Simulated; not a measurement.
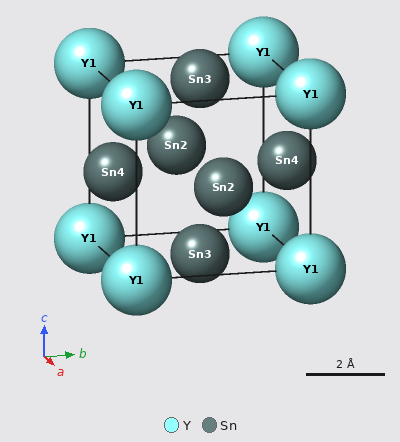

Fig. 1: The input geometry (spheres-only view of the cell of the calculation, seen slightly off an axis; atoms are numbered from 1 in the order of the input). An atom can appear more than once, as a periodic image.

Single-point calculation of YSn₃

The run: single-point calculation of YSn₃ (Pm-3m, 4 atoms in the cell). Method and program: DFT, r2SCAN, plane waves, PAW, no spin polarisation.

The structure was built on a prototype by a generator; it need not be a known phase. Figures and captions count atoms from 1; the log counts them from 0 in places.

**Input**
```yaml
crystal:
  lattice:
    - [4.6659987706, 0.0, 0.0]
    - [0.0, 4.6659987706, 0.0]
    - [0.0, 0.0, 4.6659987706]
  atoms:
    - { symbol: "Y", position: [0.0, 0.0, 0.0] }
    - { symbol: Sn, position: [0.0, 0.5, 0.5] }
    - { symbol: Sn, position: [0.5, 0.5, 0.0] }
    - { symbol: Sn, position: [0.5, 0.0, 0.5] }
basis:
  ecutwfc: "400 eV"
  ecutrho_ratio: 4
kpoints:
  mp_grid: { grid: [8, 8, 8] }
hamiltonian:
  xc: r2scan
scf:
  occupations: { method: gaussian, width: 0.05 }
output:
  forces: true
  stress: true
```

Machine: 4 threads of Arm Neoverse V1, 24 GiB of memory available, shared host.

Launched with:
```bash
dft run input.yaml --threads 4 --pin off --max-ram 9216MiB --backend cpu --events-out ev --progress --plain --runs-dir out
```

**The program's output**
```
Warning: basis.ecutwfc = 400 eV is below the records' recommended 500 eV, and the density's cutoff is lower with it unless basis.ecutrho_ratio is high enough to keep the records' density cutoff: compare with a run at a higher cutoff
Warning: basis.ecutrho_ratio = 4 (ecutrho = 1600 eV) is below the records' recommended 2000 eV
Engine: dft, aarch64-unknown-linux-gnu
Pseudopotentials: kind: paw
Pseudopotential: Y, paw, valence charge 11, recommended cutoff 500 eV (meta_gga), Y.paw
Pseudopotential: Sn, paw, valence charge 14, recommended cutoff 500 eV (meta_gga), Sn.paw
Functional definition: r2SCAN
  parameter k0 = 0.174
  parameter k1 = 0.065
  parameter a1 = 4.9479
  exchange = r2scan_x(k0 = k0, k1 = k1, a1 = a1)
  correlation = r2scan_c
Crystal: 4 atoms, lattice volume = 101.586 Å³
Basis set: ecut = 400 eV, 1839 PW (Γ), exchange–correlation on 128×128×128 points (64 copies of the dense FFT grid, shifted against one another)
Bands: 31, of which v1, the nominal top of the filled ones, is band 27 counted from 1 (26 counted from 0)
Symmetry: 48 space group operations
Space group: Pm-3m (ITA 221), of the structure as read, at distance tolerance 4.7e-5 Å
k-points: 35 of 512
Non-local potential: Y, projectors of the file, l = 0: 3, l = 1: 2, l = 2: 2, l = 3: 1
Non-local potential: Sn, projectors of the file, l = 0: 2, l = 1: 2, l = 2: 2, l = 3: 2
PAW form: soft (Blöchl's): semilocal exchange-correlation on the pseudo side does not see the compensation charge
PAW frozen core: Y, regenerated for the run's functional (the file was generated under x = pbe(κ = 0.804, μ = 0.2195149727645171), c = pbe(β = 0.06672455060314922))
PAW frozen core: Sn, regenerated for the run's functional (the file was generated under x = pbe(κ = 0.804, μ = 0.2195149727645171), c = pbe(β = 0.06672455060314922))
PAW one-centre angular grid: Y, 590 points (default); XC on 160 Gauss nodes
PAW one-centre angular grid: Sn, 590 points (default); XC on 249 of its mesh's 2787 points in the sphere
Initial density: superposition of atomic densities (neutral atoms: chi_scale 0, normalization atom), corrected by the library's trained network
Initial wavefunctions: pseudopotential atomic-orbital guess
Functional: x = r2scan, c = r2scan; τ floored in thin density (d = 2e-4 eV/Å³)
SCF iter   1: F=—  HF=-21977.199155 eV  |F-HF|=—  |Δ(HF+E_count)|=         —  Δρ=6.09e-3  dr2=7.73e-2  dr2_τ=6.93e-3  ethr=1.77e-3  ⟨swp⟩=6.1  Hψ=4440  notcnv=0
preconditioner: auto → Kerker (q_TF=auto, 2.448 Å⁻¹)  [metal: Δε(μ)=0.030 eV  Ē_g=19.193 eV  σ=0.050 eV  W_gap=0.33  n_scr=26 (ndim 8)  ℏωp=26.3 eV  f_vac=0.000  D(μ)=3.13/eV (n_scr^D=26)]
SCF iter   2: F=—  HF=-21977.256923 eV  |F-HF|=—  |Δ(HF+E_count)|=   5.78e-2  Δρ=3.91e-3  dr2=3.89e-2  dr2_τ=2.44e-4  ethr=1.46e-4  ⟨swp⟩=2.2  Hψ=1772  notcnv=0  defer=18
SCF iter   3: F=—  HF=-21977.251866 eV  |F-HF|=—  |Δ(HF+E_count)|=   5.06e-3  Δρ=7.20e-4  dr2=5.75e-4  dr2_τ=1.96e-4  ethr=7.33e-5  ⟨swp⟩=2.3  Hψ=2116  notcnv=0  defer=18
SCF iter   4: F=—  HF=-21977.252290 eV  |F-HF|=—  |Δ(HF+E_count)|=   4.24e-4  Δρ=3.15e-4  dr2=1.19e-4  dr2_τ=5.32e-6  ethr=1.09e-6  ⟨swp⟩=2.0  Hψ=1958  notcnv=0  defer=18
SCF iter   5: F=—  HF=-21977.252370 eV  |F-HF|=—  |Δ(HF+E_count)|=   7.98e-5  Δρ=1.13e-4  dr2=2.22e-5  dr2_τ=7.56e-7  ethr=2.24e-7  ⟨swp⟩=2.0  Hψ=1993  notcnv=0  defer=18
SCF iter   6: F=—  HF=-21977.252394 eV  |F-HF|=—  |Δ(HF+E_count)|=   2.40e-5  Δρ=3.77e-5  dr2=3.32e-6  dr2_τ=1.04e-7  ethr=4.19e-8  ⟨swp⟩=2.0  Hψ=1839  notcnv=0  defer=18
SCF iter   7: F=-21977.252394 eV  HF=-21977.252394 eV  |F-HF|=1.47e-7  |Δ(HF+E_count)|=   3.25e-7  Δρ=8.26e-6  dr2=8.50e-8  dr2_τ=3.54e-9  ethr=1.89e-10  ⟨swp⟩=3.6  Hψ=4939  notcnv=0
SCF 1 converged in 7 iterations: F = -21977.252394 eV  dr2 = 8.50e-8
  greatest PAW one-centre occupation: 0.995 electrons in one spin orbital (limit 2), on the Y atom at site 0 (counted from 0), in its partial waves of l = 0
```

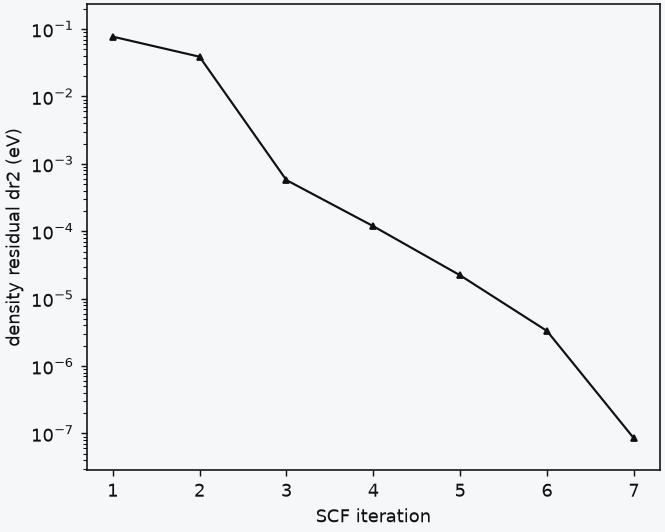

Fig. 2: Convergence of the self-consistent field: density residual dr2 against the SCF iteration. The residual falls at every step.

```
SCF converged after 7 iterations
Free energy (F): -21977.252394 eV
Harris-Foulkes:  -21977.252394 eV  (|F-HF|=1.47e-7)
Internal energy: -21977.248672 eV  (E = F + TS)
E sigma→0 (E₀):  -21977.250533 eV
Entropy (-TS):   -0.003722 eV (-0.930 meV/atom)
Fermi energy:    12.395667 eV
--- Per-component energies (eV) ---
  E_band       = -318.085345
  E_kinetic    = 866.731939
  E_local      = -2895.638844  (includes V_loc(G=0)·N_el)
  E_nonlocal   = -48.803677
  E_hartree    = 1703.653459
  E_xc         = -1294.316044
  E_vxc        = -539.163972  (∫ρ·V_xc dr)
  E_paw        = -15319.287041  (= ΣΔE_a)
  E_vpaw       = -1140.904217  (= ΣTr[D̂ρ^β])
  E_aug_tail   = 0.000002  (compensation charges beyond the density's cutoff)
  E_vtau       = 32.392781  (kinetic-family band-sum trace: ∫τ·v_τ [+ j·A + Jᵃ·Aᵃ] dr)
  E_ewald      = -4991.640471
  E_core_change = 2.052006  (= ΣΔE_core)
  E_smearing   = -0.003722  (= −TS)
  E_closure    = -0.000000  (closes the sum)
  Σ components = -21977.252394   (vs F -21977.252394, Δ=0.00e0)
--- Forces (eV/Å), atoms counted from 1 ---
  atom   1  Y     -0.00000000    -0.00000000     0.00000000
  atom   2  Sn     0.00000000    -0.00000000    -0.00000000
  atom   3  Sn     0.00000000     0.00000000     0.00000000
  atom   4  Sn     0.00000000    -0.00000000    -0.00000000
  max |Σ_I F_I| component: 3.13e-29 eV/Å
--- Stress (GPa, compression-positive) ---
        1.247067       0.000000       0.000000
       -0.000000       1.247067       0.000000
        0.000000       0.000000       1.247067
  P = ⅓ Tr σ = 1.2471 GPa (12.471 kbar)
```

**Results in brief**

```tsv
quantity	value
outcome	converged
space group (tolerance 0.01 Å)	Pm-3m (221)
electrons treated	53
free energy	−21977.2524 eV
Fermi energy	12.396 eV
pressure	1.25 GPa
largest force (length of the vector)	under 0.001 eV/Å
wall time	3.5 s (CPU time 13 s)
peak memory	0.56 GiB
```

Settings chosen away from the usual ones: basis.ecutwfc = "400 eV". Warnings of the run: the cutoff is below the recommended one.
